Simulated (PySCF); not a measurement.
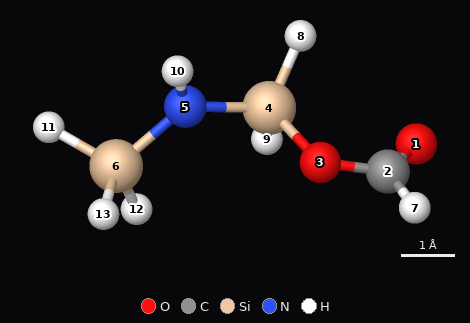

*The input geometry (ball-and-stick view, seen at a tilt; atoms are numbered from 1 in the order of the input).*

# CH7NO2Si2: core-level calculation

The run: core-level calculation of CH7NO2Si2, SMILES O=CO[SiH2]N[SiH3]. Method and program: delta-SCF UKS PBE0, pcX-2 on the ionised atom, pcseg-1 elsewhere, spin-free X2C (PySCF 2.14.0).

Figures and captions count atoms from 1; the log counts them from 0 in places.

## Input file
```
{"job": {"kind": "xps", "xc": "PBE0"}, "charge": 0, "multiplicity": 1}
O      3.310354    -0.179156    -0.361209
C      2.770134     0.488536     0.478287
O      1.460753     0.677004     0.557214
Si     0.446825    -0.088203    -0.617416
N     -1.179229     0.342385    -0.258995
Si    -2.279099    -0.423962     0.862739
H      3.308254     1.026493     1.287739
H      0.825394     0.450774    -1.947287
H      0.609933    -1.554371    -0.470743
H     -1.488313     1.232588    -0.642356
H     -3.616173    -0.632795     0.228242
H     -1.675697    -1.738814     1.224857
H     -2.487561     0.382487     2.104998
```

The first line tells a small driver script what to run in PySCF; the rest is the geometry in Å.

Command:
```bash
OMP_NUM_THREADS=1 python <driver script> task.json out
```

## Log
```
ground state, core basis on atom 0 (O), 158 functions
  cycle   1  E = -827.11897998  |g| = 9.49e-01
  cycle   2  E = -826.75656482  |g| = 1.68e+00
  cycle   3  E = -827.27375788  |g| = 2.68e-01
  cycle   4  E = -827.28607169  |g| = 8.94e-02
  cycle   5  E = -827.28750359  |g| = 1.21e-02
  cycle   6  E = -827.28753441  |g| = 4.47e-03
  cycle   7  E = -827.28753688  |g| = 1.51e-03
  cycle   8  E = -827.28753777  |g| = 4.49e-04
  E(ground) = -827.28778653 Eh
hole in O 1s of atom 0
  cycle   1  E = -806.71532928  |g| = 2.23e+00
  cycle   2  E = -805.27659092  |g| = 2.29e+00
[... 97 cycles left out ...]
  cycle  10  E = -759.52534840  |g| = 9.30e-04
  cycle  11  E = -759.52534998  |g| = 3.08e-04
  E(ion) = -759.52569903 Eh   <S^2> = 0.7518   hole on atom = 1.000   binding energy = 1845.041 eV
hole in Si 2p of atom 5
  cycle   1  E = -823.06675685  |g| = 1.22e+00
  cycle   2  E = -823.14116036  |g| = 8.76e-01
  cycle   3  E = -823.37504136  |g| = 1.61e-01
  cycle   4  E = -823.38379168  |g| = 1.05e-01
  cycle   5  E = -823.38754822  |g| = 3.87e-02
  cycle   6  E = -823.38810980  |g| = 1.32e-02
  cycle   7  E = -823.38818307  |g| = 1.44e-03
  cycle   8  E = -823.38818589  |g| = 4.74e-04
  E(ion) = -823.38851709 Eh   <S^2> = 0.7524   hole on atom = 1.002   binding energy = 107.246 eV
  2p3/2 = 107.019 eV   2p1/2 = 107.635 eV
```

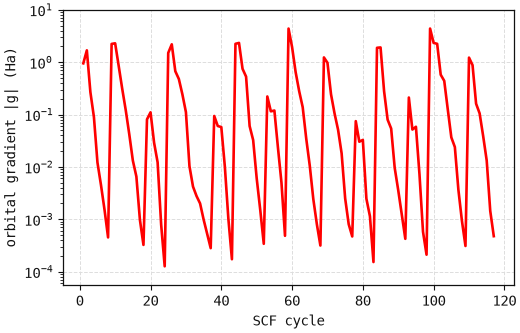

*Convergence of the self-consistent field: orbital gradient |g| against the SCF cycle.*

All cycles printed in the log are drawn one after another.

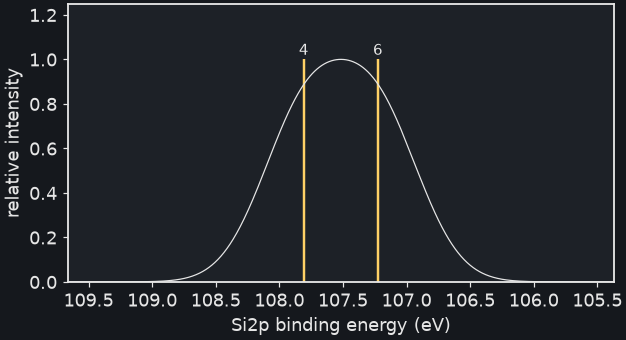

*Si2p binding energies by ΔSCF of the atoms computed, labelled by atom number, with a Gaussian envelope of 0.8 eV full width.*

They run from 107.22 eV (atom 6) to 107.81 eV (atom 4).

## Key numbers

```tsv
quantity	value
outcome	converged
hardware	1 CPU thread, shared host
wall time	80 s
peak memory	0.74 GiB
```

Hardware: one thread of Arm Neoverse V1. The machine was shared with other jobs.
